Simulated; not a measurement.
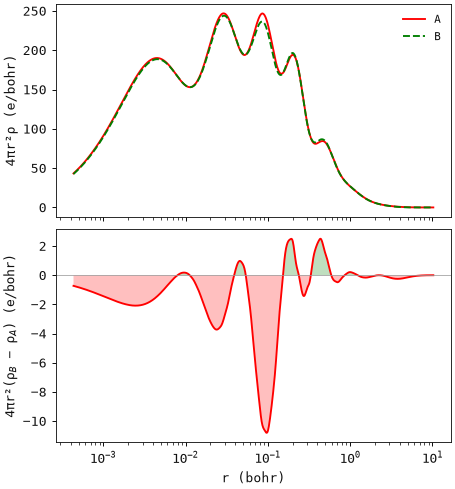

Two charge states of livermorium were computed: Lv in [Rn] 5f14 6d10 7s2 7p4 (high spin); Lv⁺ in [Ne] 3s1 3p6 3d10 4s2 4p6 4d10 4f14 5s2 5p6 5d10 5f14 6s2 6p6 6d10 7s2 7p4 (high spin). Level of theory: scalar-relativistic Kohn-Sham, PBE, spin-polarised, spherical densities, point nucleus. Computed with the in-house radial solver.

The plot shows both radial densities and the radial density of run B less that of run A; on the logarithmic r axis, areas aren't charges.

Q: Which run is A and which is B? Where does the charge move?

Answer: A is Lv in [Rn] 5f14 6d10 7s2 7p4 (high spin); B is Lv⁺ in [Ne] 3s1 3p6 3d10 4s2 4p6 4d10 4f14 5s2 5p6 5d10 5f14 6s2 6p6 6d10 7s2 7p4 (high spin). B holds 0.57 electrons more than A where the difference is positive (most at r = 0.44 bohr) and 1.6 electrons fewer where it is negative (most at r = 0.097 bohr), a net change of −1. The energy of B less that of A is 12.08 keV.

Time and hardware: of two timed runs behind this, the shorter needed 0.43 s of wall time and the longer 0.44 s, on one thread (processor not recorded).
